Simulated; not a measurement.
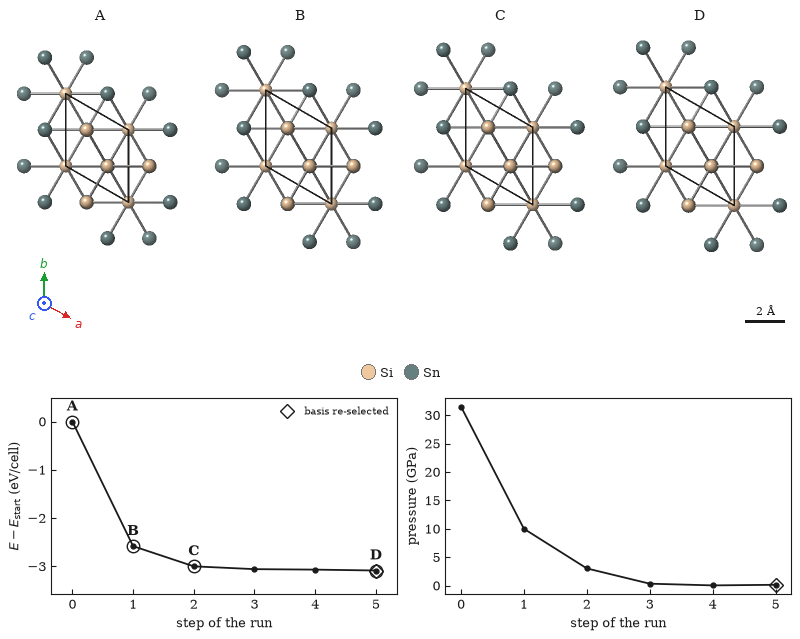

Frames of a relaxation of solid Si2Sn (a generated structure, set up in P-3m1) (coarse preliminary run), marked on the history of the run. The picture is a ball-and-stick view of the cell of the calculation, seen along the c axis.

These are results of DFT PBE, scalar-relativistic, plane waves, PAW, not measurements. Set-up: plane-wave cutoff 420 eV; k-point mesh 6 × 6 × 2; occupations gaussian; smearing width 0.1 eV; no spin polarisation; cell and atoms relaxed; force threshold 0.04 eV/Å; at most 70 steps.

**Describe the path.**

The energy falls by 3.086 eV per cell of the calculation in 4 accepted moves (5 points after the start). The largest force component goes from 2.8 to 0.019 eV/Å. Pressure: 31.50 GPa at the start and 0.15 GPa at the end. The SCF was repeated once at an unchanged geometry on a basis and grid sized afresh for the cell, which shifted the energy by 18.2 meV per cell of the calculation at most. The largest moves relative to the cell, 0.098 Å, are those of Si atoms. By element the largest moves are Si 0.098 Å, Sn 0.001 Å. The drawn cell changes as follows: a = b 3.806 → 4.153 Å (+9.1 %), c 9.322 → 10.157 Å (+9.0 %); the volume changes by +29.7 %. Near-neighbour distances that change, for instance: Si–Sn 2.331 → 2.625 Å, Si–Sn 2.331 → 2.578 Å, Si–Si 2.331 → 2.490 Å, Si–Si 2.331 → 2.343 Å. Bond angles that change, for instance: Si–Si–Sn 109.5° → 105.7°, Si–Si–Si 109.5° → 113.0°, Sn–Si–Sn 109.5° → 107.3°. The space group stays P-3m1 (No. 164). Energy changes below include the shifts from bases selected anew. From step 0 to 1: Si atoms move most (0.08 Å), volume +15.1 %, energy −2.581 eV per cell of the calculation. From step 1 to 2: Si atoms move most (0.03 Å), volume +7.9 %, energy −0.418 eV per cell of the calculation. From step 2 to 5: Si atoms move most (0.02 Å), volume +4.4 %, energy −86.4 meV per cell of the calculation.

```
step  E − E(0), meV/atom  largest force component, eV/Å  pressure, GPa  volume, Å³/atom                      note
   0                0.00                         2.7702          31.50           19.488                          
   1             -430.22                         0.4965          10.01           22.436                          
   2             -499.87                         0.2095           3.03           24.216                          
   3             -509.59                         0.1390           0.35           25.192                          
   4             -511.23                         0.0185           0.04           25.284                          
   5             -514.26                         0.0188           0.15           25.284  same geometry, new basis
```

The PBE cell relaxation behind this (6 atoms in its input) needed 28 s of wall time on one thread of Arm Neoverse V1, with a peak memory of 0.4 GiB. Command: `dft run input.yaml --threads 1 --pin off --max-ram 2560MiB --backend cpu --events-out ev --progress --plain --runs-dir out`. The host was shared, and the program was a development build.
